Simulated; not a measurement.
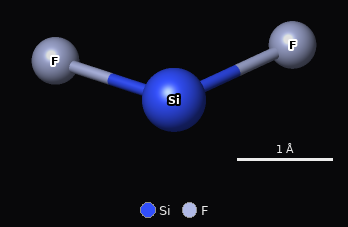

**Figure 1.** The input geometry (ball-and-stick view, seen at an oblique angle).

**Single-point calculation of SiF2**

SiF2, computed with SVWN5/def2-SVP, RKS.

The geometry was optimised with B3LYP/def2-SVP.

### The input
```yaml
crystal:
  periodic: [false, false, false]
  atoms:
    - {symbol: Si, position_ang: [-0.121792, 0.170127, -0.787656]}
    - {symbol: F, position_ang: [-1.673023, -0.332373, -0.746828]}
    - {symbol: F, position_ang: [-0.324485, 1.758845, -0.478816]}
basis:
  gaussian: {orbitals: def2-SVP}
hamiltonian: {xc: {name: SVWN5}}
```

Run on 1 thread of Arm Neoverse V2, 24 GiB of memory available, shared host.

Launch command:
```bash
dft run in.yaml --threads 1 --pin off --max-ram 3480MiB --events-out events.jsonl --progress --plain --runs-dir runs
```

### What the program printed
```
Functional definition: SVWN5
  name "SVWN5"
  exchange = slater_x
  correlation = vwn5_c
492 factors; their error is unknown
mean field evaluation 1: about -13238.3760 eV, gradient 4.2e1 eV
mean field evaluation 2: about -13223.0198 eV, gradient 1.1e2 eV
mean field evaluation 4: about -13241.0668 eV, gradient 1.4e0 eV
mean field evaluation 8: about -13241.0279 eV, gradient 4.4e-2 eV
mean field -13241.02791387 eV, -486.5988007436 hartree, gradient 1.1e-5 eV, S^2 0.000000; 0 other end points of the search recorded, 0 dependent functions left out
reference -13241.02793639 eV, -486.5988015714 hartree; 16, 16 occupied and 30, 30 virtual orbitals, 492 factors
Total energy: -13241.02793639 eV, -486.5988015714 hartree
```

### Results in brief

- outcome: converged
- total energy: −486.598802 hartree
- basis functions: 46
- SCF solution under orbital rotations: stable
- peak memory: 0.083 GiB

Cost: the run behind this (3 atoms in its input) took 0.28 s (wall time) on one thread of Arm Neoverse V2. The machine was shared, and the program was a development build.
